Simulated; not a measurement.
Run report: C2H5ClO2Si, molecular dynamics (part 1 of 5)

System: C2H5ClO2Si.
Method: RKS PBE/6-31G*.

It belongs to a series of runs on one base structure; here: dynamics from the highest image of the converged band. Figures and captions count atoms from 1; the log counts them from 0 in places.

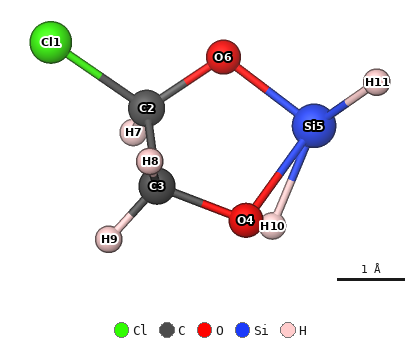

Figure 1. The structure as given in the input (ball-and-stick view, seen at a tilt; atoms are numbered from 1 in the order of the input). Bond lengths as drawn: C–C 1.55 Å, C–Cl 1.81 Å, C–H 1.10 to 1.11 Å, C–O 1.40 to 1.45 Å, H–Si 1.52 to 1.67 Å and O–Si 1.72 to 1.98 Å.

**Summary**

```csv
quantity,value
outcome,finished
mean temperature over the second half,1372 K
trajectory,"200 steps, 100 fs"
ensemble,nve
temperature in the input,300.0 K
time step,0.5 fs
potential energy (last step),−26632.1704 eV
mean-field energy (last step),−26632.1704 eV
largest force (length of the vector) (last step),4.988 eV/Å
hardware,"2 threads of Arm Neoverse V2, 24 GiB of memory available, shared host"
wall time,7.2 min (CPU time 14 min)
peak memory,0.15 GiB
```

**Remarks**

So short a trajectory is not equilibrated.

**The input**
```yaml
crystal:
  periodic: [false, false, false]
  atoms:
    - { symbol: Cl, position_ang: [-2.292677, -0.864868, 1.125983] }
    - { symbol: C, position_ang: [-1.021058, -0.065203, 0.113833] }
    - { symbol: C, position_ang: [0.151637, -1.044166, -0.126956] }
    - { symbol: O, position_ang: [1.287974, -0.270482, -0.575152] }
    - { symbol: Si, position_ang: [0.894423, 1.598317, -0.061224] }
    - { symbol: O, position_ang: [-0.516392, 1.062122, 0.764556] }
    - { symbol: H, position_ang: [-1.525069, 0.198358, -0.836491] }
    - { symbol: H, position_ang: [0.430982, -1.524204, 0.825485] }
    - { symbol: H, position_ang: [-0.098455, -1.809564, -0.878687] }
    - { symbol: H, position_ang: [0.976072, 0.656203, -1.436073] }
    - { symbol: H, position_ang: [1.777963, 2.006487, 1.105326] }
basis:
  gaussian: { orbitals: "6-31G*" }
hamiltonian:
  xc: pbe
md:
  timestep: 0.5
  n_steps: 200
  ensemble: nve
  temperature: 300.0
  initial_velocities: maxwell_boltzmann
  seed: 3803
```

Launch command:
```bash
dft run input.yaml --threads 2 --pin off --max-ram 3072MiB --backend cpu --events-out ev --progress --plain --runs-dir out
```

**Log**
```
Engine: dft, aarch64-unknown-linux-gnu
Functional definition: PBE
  parameter kappa = 0.804
  parameter beta = 0.06672455060314922
  exchange = pbe_x(kappa = kappa, mu = beta*pi^2/3)
  correlation = pbe_c(beta = beta)
1253 factors; their error is unknown
mean field evaluation 1: about -26623.7410 eV, gradient 6.1e1 eV
mean field evaluation 2: about -26578.1645 eV, gradient 1.5e2 eV
mean field evaluation 4: about -26630.2828 eV, gradient 2.0e1 eV
mean field evaluation 8: about -26631.1273 eV, gradient 2.3e-1 eV
mean field evaluation 16: about -26631.0276 eV, gradient 2.8e-3 eV
mean field -26631.02759658 eV, -978.6722130156 hartree, gradient 4.1e-5 eV, S^2 0.000000; 0 other end points of the search recorded, 0 dependent functions left out
the calculation of the forces begins
reference -26631.02762894 eV, -978.6722142045 hartree; 32, 32 occupied and 76, 76 virtual orbitals, 1253 factors
md step     0: t =     0.00 fs  T =   300.0 K  F+E_penalty+E_count = -26631.02759658 eV  E_kin = 0.349002 eV  conserved = -26630.67859459 eV  (31 SCF iters)
these checks for a lower state are left out or cut short: starts, cluster_reference, orbital_swaps, neighbouring_geometries, increment
1253 factors; their error is unknown
mean field -26631.02342195 eV, -978.6720596007 hartree, gradient 2.4e-5 eV, S^2 0.000000; 0 other end points of the search recorded, 0 dependent functions left out
the calculation of the forces begins
reference -26631.02345435 eV, -978.6720607914 hartree; 32, 32 occupied and 76, 76 virtual orbitals, 1253 factors
md step     1: t =     0.50 fs  T =   296.5 K  F+E_penalty+E_count = -26631.02342195 eV  E_kin = 0.344887 eV  conserved = -26630.67853458 eV  (34 SCF iters)
[... from here on the SCF iterations and repeated set-up lines of each step are left out, up to the last step ...]
md step     2: t =     1.00 fs  T =   286.5 K  F+E_penalty+E_count = -26631.01175682 eV  E_kin = 0.333347 eV  conserved = -26630.67840981 eV  (34 SCF iters)
md step     3: t =     1.50 fs  T =   271.8 K  F+E_penalty+E_count = -26630.99450506 eV  E_kin = 0.316253 eV  conserved = -26630.67825167 eV  (34 SCF iters)
md step     4: t =     2.00 fs  T =   254.5 K  F+E_penalty+E_count = -26630.97411303 eV  E_kin = 0.296018 eV  conserved = -26630.67809484 eV  (34 SCF iters)
md step     5: t =     2.50 fs  T =   236.4 K  F+E_penalty+E_count = -26630.95302362 eV  E_kin = 0.275055 eV  conserved = -26630.67796826 eV  (34 SCF iters)
md step     6: t =     3.00 fs  T =   219.5 K  F+E_penalty+E_count = -26630.93321250 eV  E_kin = 0.255321 eV  conserved = -26630.67789117 eV  (33 SCF iters)
md step     7: t =     3.50 fs  T =   204.6 K  F+E_penalty+E_count = -26630.91587950 eV  E_kin = 0.238008 eV  conserved = -26630.67787130 eV  (33 SCF iters)
md step     8: t =     4.00 fs  T =   192.1 K  F+E_penalty+E_count = -26630.90133152 eV  E_kin = 0.223430 eV  conserved = -26630.67790196 eV  (35 SCF iters)
md step     9: t =     4.50 fs  T =   181.5 K  F+E_penalty+E_count = -26630.88908020 eV  E_kin = 0.211114 eV  conserved = -26630.67796594 eV  (35 SCF iters)
md step    10: t =     5.00 fs  T =   172.0 K  F+E_penalty+E_count = -26630.87813573 eV  E_kin = 0.200103 eV  conserved = -26630.67803307 eV  (34 SCF iters)
md step    11: t =     5.50 fs  T =   162.8 K  F+E_penalty+E_count = -26630.86747607 eV  E_kin = 0.189406 eV  conserved = -26630.67806980 eV  (34 SCF iters)
md step    12: t =     6.00 fs  T =   153.5 K  F+E_penalty+E_count = -26630.85658399 eV  E_kin = 0.178538 eV  conserved = -26630.67804608 eV  (34 SCF iters)
md step    13: t =     6.50 fs  T =   144.4 K  F+E_penalty+E_count = -26630.84590482 eV  E_kin = 0.167956 eV  conserved = -26630.67794889 eV  (35 SCF iters)
md step    14: t =     7.00 fs  T =   136.9 K  F+E_penalty+E_count = -26630.83702575 eV  E_kin = 0.159232 eV  conserved = -26630.67779343 eV  (35 SCF iters)
md step    15: t =     7.50 fs  T =   133.1 K  F+E_penalty+E_count = -26630.83242469 eV  E_kin = 0.154802 eV  conserved = -26630.67762228 eV  (35 SCF iters)
md step    16: t =     8.00 fs  T =   135.2 K  F+E_penalty+E_count = -26630.83480556 eV  E_kin = 0.157316 eV  conserved = -26630.67748942 eV  (35 SCF iters)
md step    17: t =     8.50 fs  T =   145.1 K  F+E_penalty+E_count = -26630.84626717 eV  E_kin = 0.168833 eV  conserved = -26630.67743465 eV  (33 SCF iters)
md step    18: t =     9.00 fs  T =   163.5 K  F+E_penalty+E_count = -26630.86770037 eV  E_kin = 0.190239 eV  conserved = -26630.67746175 eV  (31 SCF iters)
md step    19: t =     9.50 fs  T =   190.1 K  F+E_penalty+E_count = -26630.89873658 eV  E_kin = 0.221201 eV  conserved = -26630.67753558 eV  (34 SCF iters)
md step    20: t =    10.00 fs  T =   224.1 K  F+E_penalty+E_count = -26630.93828436 eV  E_kin = 0.260683 eV  conserved = -26630.67760140 eV  (34 SCF iters)
md step    21: t =    10.50 fs  T =   264.6 K  F+E_penalty+E_count = -26630.98537450 eV  E_kin = 0.307763 eV  conserved = -26630.67761145 eV  (34 SCF iters)
md step    22: t =    11.00 fs  T =   311.5 K  F+E_penalty+E_count = -26631.03991067 eV  E_kin = 0.362366 eV  conserved = -26630.67754471 eV  (34 SCF iters)
md step    23: t =    11.50 fs  T =   365.9 K  F+E_penalty+E_count = -26631.10302412 eV  E_kin = 0.425614 eV  conserved = -26630.67741006 eV  (33 SCF iters)
md step    24: t =    12.00 fs  T =   429.6 K  F+E_penalty+E_count = -26631.17695960 eV  E_kin = 0.499720 eV  conserved = -26630.67723934 eV  (34 SCF iters)
md step    25: t =    12.50 fs  T =   505.0 K  F+E_penalty+E_count = -26631.26460243 eV  E_kin = 0.587528 eV  conserved = -26630.67707429 eV  (33 SCF iters)
md step    26: t =    13.00 fs  T =   594.7 K  F+E_penalty+E_count = -26631.36883772 eV  E_kin = 0.691883 eV  conserved = -26630.67695452 eV  (32 SCF iters)
md step    27: t =    13.50 fs  T =   700.6 K  F+E_penalty+E_count = -26631.49191808 eV  E_kin = 0.815005 eV  conserved = -26630.67691306 eV  (33 SCF iters)
md step    28: t =    14.00 fs  T =   823.5 K  F+E_penalty+E_count = -26631.63494316 eV  E_kin = 0.957970 eV  conserved = -26630.67697308 eV  (33 SCF iters)
md step    29: t =    14.50 fs  T =   963.0 K  F+E_penalty+E_count = -26631.79749594 eV  E_kin = 1.120345 eV  conserved = -26630.67715139 eV  (33 SCF iters)
md step    30: t =    15.00 fs  T =  1117.4 K  F+E_penalty+E_count = -26631.97741223 eV  E_kin = 1.299952 eV  conserved = -26630.67745977 eV  (32 SCF iters)
md step    31: t =    15.50 fs  T =  1283.2 K  F+E_penalty+E_count = -26632.17066712 eV  E_kin = 1.492764 eV  conserved = -26630.67790307 eV  (32 SCF iters)
md step    32: t =    16.00 fs  T =  1455.2 K  F+E_penalty+E_count = -26632.37139825 eV  E_kin = 1.692927 eV  conserved = -26630.67847164 eV  (32 SCF iters)
md step    33: t =    16.50 fs  T =  1627.2 K  F+E_penalty+E_count = -26632.57214983 eV  E_kin = 1.893019 eV  conserved = -26630.67913065 eV  (32 SCF iters)
md step    34: t =    17.00 fs  T =  1791.9 K  F+E_penalty+E_count = -26632.76444992 eV  E_kin = 2.084635 eV  conserved = -26630.67981455 eV  (32 SCF iters)
md step    35: t =    17.50 fs  T =  1942.1 K  F+E_penalty+E_count = -26632.93973127 eV  E_kin = 2.259289 eV  conserved = -26630.68044255 eV  (32 SCF iters)
md step    36: t =    18.00 fs  T =  2071.2 K  F+E_penalty+E_count = -26633.09039416 eV  E_kin = 2.409453 eV  conserved = -26630.68094141 eV  (31 SCF iters)
md step    37: t =    18.50 fs  T =  2174.3 K  F+E_penalty+E_count = -26633.21069651 eV  E_kin = 2.529424 eV  conserved = -26630.68127286 eV  (31 SCF iters)
md step    38: t =    19.00 fs  T =  2248.4 K  F+E_penalty+E_count = -26633.29715054 eV  E_kin = 2.615707 eV  conserved = -26630.68144386 eV  (31 SCF iters)
md step    39: t =    19.50 fs  T =  2292.4 K  F+E_penalty+E_count = -26633.34833124 eV  E_kin = 2.666842 eV  conserved = -26630.68148937 eV  (31 SCF iters)
md step    40: t =    20.00 fs  T =  2306.2 K  F+E_penalty+E_count = -26633.36434431 eV  E_kin = 2.682902 eV  conserved = -26630.68144208 eV  (31 SCF iters)
md step    41: t =    20.50 fs  T =  2290.9 K  F+E_penalty+E_count = -26633.34637450 eV  E_kin = 2.665060 eV  conserved = -26630.68131453 eV  (31 SCF iters)
md step    42: t =    21.00 fs  T =  2248.2 K  F+E_penalty+E_count = -26633.29653233 eV  E_kin = 2.615422 eV  conserved = -26630.68111019 eV  (31 SCF iters)
md step    43: t =    21.50 fs  T =  2180.8 K  F+E_penalty+E_count = -26633.21789308 eV  E_kin = 2.537066 eV  conserved = -26630.68082729 eV  (31 SCF iters)
md step    44: t =    22.00 fs  T =  2092.4 K  F+E_penalty+E_count = -26633.11459345 eV  E_kin = 2.434121 eV  conserved = -26630.68047215 eV  (31 SCF iters)
md step    45: t =    22.50 fs  T =  1987.2 K  F+E_penalty+E_count = -26632.99180033 eV  E_kin = 2.311736 eV  conserved = -26630.68006478 eV  (31 SCF iters)
md step    46: t =    23.00 fs  T =  1870.3 K  F+E_penalty+E_count = -26632.85545908 eV  E_kin = 2.175824 eV  conserved = -26630.67963481 eV  (31 SCF iters)
md step    47: t =    23.50 fs  T =  1747.3 K  F+E_penalty+E_count = -26632.71186610 eV  E_kin = 2.032647 eV  conserved = -26630.67921936 eV  (31 SCF iters)
md step    48: t =    24.00 fs  T =  1623.2 K  F+E_penalty+E_count = -26632.56714555 eV  E_kin = 1.888298 eV  conserved = -26630.67884750 eV  (31 SCF iters)
md step    49: t =    24.50 fs  T =  1502.8 K  F+E_penalty+E_count = -26632.42677264 eV  E_kin = 1.748227 eV  conserved = -26630.67854530 eV  (31 SCF iters)
md step    50: t =    25.00 fs  T =  1389.8 K  F+E_penalty+E_count = -26632.29518485 eV  E_kin = 1.616859 eV  conserved = -26630.67832582 eV  (31 SCF iters)
md step    51: t =    25.50 fs  T =  1287.1 K  F+E_penalty+E_count = -26632.17556249 eV  E_kin = 1.497371 eV  conserved = -26630.67819172 eV  (32 SCF iters)
md step    52: t =    26.00 fs  T =  1196.3 K  F+E_penalty+E_count = -26632.06979279 eV  E_kin = 1.391660 eV  conserved = -26630.67813275 eV  (32 SCF iters)
md step    53: t =    26.50 fs  T =  1117.9 K  F+E_penalty+E_count = -26631.97863332 eV  E_kin = 1.300507 eV  conserved = -26630.67812661 eV  (32 SCF iters)
md step    54: t =    27.00 fs  T =  1052.1 K  F+E_penalty+E_count = -26631.90206356 eV  E_kin = 1.223922 eV  conserved = -26630.67814128 eV  (32 SCF iters)
md step    55: t =    27.50 fs  T =   998.5 K  F+E_penalty+E_count = -26631.83978077 eV  E_kin = 1.161639 eV  conserved = -26630.67814226 eV  (32 SCF iters)
md step    56: t =    28.00 fs  T =   957.3 K  F+E_penalty+E_count = -26631.79173345 eV  E_kin = 1.113632 eV  conserved = -26630.67810158 eV  (31 SCF iters)
md step    57: t =    28.50 fs  T =   928.8 K  F+E_penalty+E_count = -26631.75854407 eV  E_kin = 1.080535 eV  conserved = -26630.67800901 eV  (31 SCF iters)
md step    58: t =    29.00 fs  T =   914.4 K  F+E_penalty+E_count = -26631.74164987 eV  E_kin = 1.063769 eV  conserved = -26630.67788043 eV  (31 SCF iters)
md step    59: t =    29.50 fs  T =   915.7 K  F+E_penalty+E_count = -26631.74303716 eV  E_kin = 1.065276 eV  conserved = -26630.67776068 eV  (31 SCF iters)
md step    60: t =    30.00 fs  T =   934.3 K  F+E_penalty+E_count = -26631.76456370 eV  E_kin = 1.086854 eV  conserved = -26630.67770971 eV  (31 SCF iters)
md step    61: t =    30.50 fs  T =   970.7 K  F+E_penalty+E_count = -26631.80705101 eV  E_kin = 1.129264 eV  conserved = -26630.67778671 eV  (31 SCF iters)
md step    62: t =    31.00 fs  T =  1024.1 K  F+E_penalty+E_count = -26631.86941281 eV  E_kin = 1.191380 eV  conserved = -26630.67803304 eV  (31 SCF iters)
md step    63: t =    31.50 fs  T =  1091.3 K  F+E_penalty+E_count = -26631.94806382 eV  E_kin = 1.269595 eV  conserved = -26630.67846840 eV  (31 SCF iters)
md step    64: t =    32.00 fs  T =  1167.0 K  F+E_penalty+E_count = -26632.03668856 eV  E_kin = 1.357592 eV  conserved = -26630.67909615 eV  (31 SCF iters)
md step    65: t =    32.50 fs  T =  1243.3 K  F+E_penalty+E_count = -26632.12630249 eV  E_kin = 1.446396 eV  conserved = -26630.67990615 eV  (31 SCF iters)
md step    66: t =    33.00 fs  T =  1310.6 K  F+E_penalty+E_count = -26632.20556309 eV  E_kin = 1.524699 eV  conserved = -26630.68086430 eV  (32 SCF iters)
md step    67: t =    33.50 fs  T =  1357.8 K  F+E_penalty+E_count = -26632.26149712 eV  E_kin = 1.579620 eV  conserved = -26630.68187703 eV  (33 SCF iters)
md step    68: t =    34.00 fs  T =  1374.0 K  F+E_penalty+E_count = -26632.28117271 eV  E_kin = 1.598445 eV  conserved = -26630.68272793 eV  (32 SCF iters)
md step    69: t =    34.50 fs  T =  1351.3 K  F+E_penalty+E_count = -26632.25511447 eV  E_kin = 1.572064 eV  conserved = -26630.68305064 eV  (32 SCF iters)
md step    70: t =    35.00 fs  T =  1289.7 K  F+E_penalty+E_count = -26632.18274141 eV  E_kin = 1.500339 eV  conserved = -26630.68240287 eV  (32 SCF iters)
md step    71: t =    35.50 fs  T =  1201.6 K  F+E_penalty+E_count = -26632.07840904 eV  E_kin = 1.397842 eV  conserved = -26630.68056694 eV  (33 SCF iters)
md step    72: t =    36.00 fs  T =  1113.6 K  F+E_penalty+E_count = -26631.97353719 eV  E_kin = 1.295541 eV  conserved = -26630.67799618 eV  (33 SCF iters)
md step    73: t =    36.50 fs  T =  1059.8 K  F+E_penalty+E_count = -26631.90879056 eV  E_kin = 1.232859 eV  conserved = -26630.67593150 eV  (33 SCF iters)
md step    74: t =    37.00 fs  T =  1065.8 K  F+E_penalty+E_count = -26631.91554211 eV  E_kin = 1.239862 eV  conserved = -26630.67567978 eV  (32 SCF iters)
md step    75: t =    37.50 fs  T =  1134.5 K  F+E_penalty+E_count = -26631.99727373 eV  E_kin = 1.319794 eV  conserved = -26630.67747969 eV  (33 SCF iters)
md step    76: t =    38.00 fs  T =  1243.1 K  F+E_penalty+E_count = -26632.12639540 eV  E_kin = 1.446148 eV  conserved = -26630.68024704 eV  (33 SCF iters)
md step    77: t =    38.50 fs  T =  1355.8 K  F+E_penalty+E_count = -26632.25978035 eV  E_kin = 1.577241 eV  conserved = -26630.68253903 eV  (31 SCF iters)
md step    78: t =    39.00 fs  T =  1440.9 K  F+E_penalty+E_count = -26632.35988239 eV  E_kin = 1.676314 eV  conserved = -26630.68356880 eV  (33 SCF iters)
md step    79: t =    39.50 fs  T =  1481.7 K  F+E_penalty+E_count = -26632.40706785 eV  E_kin = 1.723681 eV  conserved = -26630.68338636 eV  (33 SCF iters)
md step    80: t =    40.00 fs  T =  1476.3 K  F+E_penalty+E_count = -26632.39992152 eV  E_kin = 1.717456 eV  conserved = -26630.68246589 eV  (32 SCF iters)
md step    81: t =    40.50 fs  T =  1433.4 K  F+E_penalty+E_count = -26632.34886099 eV  E_kin = 1.667564 eV  conserved = -26630.68129686 eV  (32 SCF iters)
md step    82: t =    41.00 fs  T =  1365.7 K  F+E_penalty+E_count = -26632.26894914 eV  E_kin = 1.588734 eV  conserved = -26630.68021480 eV  (32 SCF iters)
md step    83: t =    41.50 fs  T =  1285.4 K  F+E_penalty+E_count = -26632.17475552 eV  E_kin = 1.495378 eV  conserved = -26630.67937705 eV  (32 SCF iters)
md step    84: t =    42.00 fs  T =  1202.5 K  F+E_penalty+E_count = -26632.07776368 eV  E_kin = 1.398946 eV  conserved = -26630.67881798 eV  (32 SCF iters)
md step    85: t =    42.50 fs  T =  1123.6 K  F+E_penalty+E_count = -26631.98567165 eV  E_kin = 1.307173 eV  conserved = -26630.67849885 eV  (32 SCF iters)
md step    86: t =    43.00 fs  T =  1052.5 K  F+E_penalty+E_count = -26631.90282538 eV  E_kin = 1.224472 eV  conserved = -26630.67835331 eV  (32 SCF iters)
md step    87: t =    43.50 fs  T =   991.0 K  F+E_penalty+E_count = -26631.83114435 eV  E_kin = 1.152831 eV  conserved = -26630.67831366 eV  (32 SCF iters)
md step    88: t =    44.00 fs  T =   939.4 K  F+E_penalty+E_count = -26631.77113275 eV  E_kin = 1.092816 eV  conserved = -26630.67831696 eV  (32 SCF iters)
md step    89: t =    44.50 fs  T =   897.8 K  F+E_penalty+E_count = -26631.72281045 eV  E_kin = 1.044499 eV  conserved = -26630.67831135 eV  (33 SCF iters)
md step    90: t =    45.00 fs  T =   866.7 K  F+E_penalty+E_count = -26631.68650282 eV  E_kin = 1.008251 eV  conserved = -26630.67825183 eV  (33 SCF iters)
md step    91: t =    45.50 fs  T =   847.0 K  F+E_penalty+E_count = -26631.66349779 eV  E_kin = 0.985393 eV  conserved = -26630.67810495 eV  (33 SCF iters)
md step    92: t =    46.00 fs  T =   841.2 K  F+E_penalty+E_count = -26631.65650840 eV  E_kin = 0.978650 eV  conserved = -26630.67785802 eV  (32 SCF iters)
md step    93: t =    46.50 fs  T =   852.9 K  F+E_penalty+E_count = -26631.66979037 eV  E_kin = 0.992257 eV  conserved = -26630.67753305 eV  (32 SCF iters)
md step    94: t =    47.00 fs  T =   886.7 K  F+E_penalty+E_count = -26631.70869612 eV  E_kin = 1.031493 eV  conserved = -26630.67720334 eV  (32 SCF iters)
md step    95: t =    47.50 fs  T =   946.8 K  F+E_penalty+E_count = -26631.77849169 eV  E_kin = 1.101507 eV  conserved = -26630.67698502 eV  (32 SCF iters)
md step    96: t =    48.00 fs  T =  1036.3 K  F+E_penalty+E_count = -26631.88256872 eV  E_kin = 1.205566 eV  conserved = -26630.67700303 eV  (32 SCF iters)
md step    97: t =    48.50 fs  T =  1154.6 K  F+E_penalty+E_count = -26632.02058521 eV  E_kin = 1.343244 eV  conserved = -26630.67734071 eV  (31 SCF iters)
md step    98: t =    49.00 fs  T =  1297.4 K  F+E_penalty+E_count = -26632.18729650 eV  E_kin = 1.509298 eV  conserved = -26630.67799828 eV  (31 SCF iters)
md step    99: t =    49.50 fs  T =  1455.9 K  F+E_penalty+E_count = -26632.37262466 eV  E_kin = 1.693722 eV  conserved = -26630.67890241 eV  (31 SCF iters)
md step   100: t =    50.00 fs  T =  1618.5 K  F+E_penalty+E_count = -26632.56284770 eV  E_kin = 1.882897 eV  conserved = -26630.67995042 eV  (31 SCF iters)
md step   101: t =    50.50 fs  T =  1771.8 K  F+E_penalty+E_count = -26632.74222768 eV  E_kin = 2.061164 eV  conserved = -26630.68106411 eV  (31 SCF iters)
md step   102: t =    51.00 fs  T =  1901.5 K  F+E_penalty+E_count = -26632.89433020 eV  E_kin = 2.212133 eV  conserved = -26630.68219762 eV  (31 SCF iters)
md step   103: t =    51.50 fs  T =  1993.9 K  F+E_penalty+E_count = -26633.00290947 eV  E_kin = 2.319620 eV  conserved = -26630.68328993 eV  (31 SCF iters)
md step   104: t =    52.00 fs  T =  2036.3 K  F+E_penalty+E_count = -26633.05307340 eV  E_kin = 2.368913 eV  conserved = -26630.68416040 eV  (31 SCF iters)
md step   105: t =    52.50 fs  T =  2019.8 K  F+E_penalty+E_count = -26633.03414233 eV  E_kin = 2.349712 eV  conserved = -26630.68443075 eV  (31 SCF iters)
md step   106: t =    53.00 fs  T =  1944.0 K  F+E_penalty+E_count = -26632.94517539 eV  E_kin = 2.261579 eV  conserved = -26630.68359687 eV  (31 SCF iters)
md step   107: t =    53.50 fs  T =  1822.8 K  F+E_penalty+E_count = -26632.80191941 eV  E_kin = 2.120554 eV  conserved = -26630.68136570 eV  (31 SCF iters)
md step   108: t =    54.00 fs  T =  1686.4 K  F+E_penalty+E_count = -26632.64005729 eV  E_kin = 1.961830 eV  conserved = -26630.67822682 eV  (31 SCF iters)
md step   109: t =    54.50 fs  T =  1574.4 K  F+E_penalty+E_count = -26632.50716418 eV  E_kin = 1.831553 eV  conserved = -26630.67561096 eV  (31 SCF iters)
```
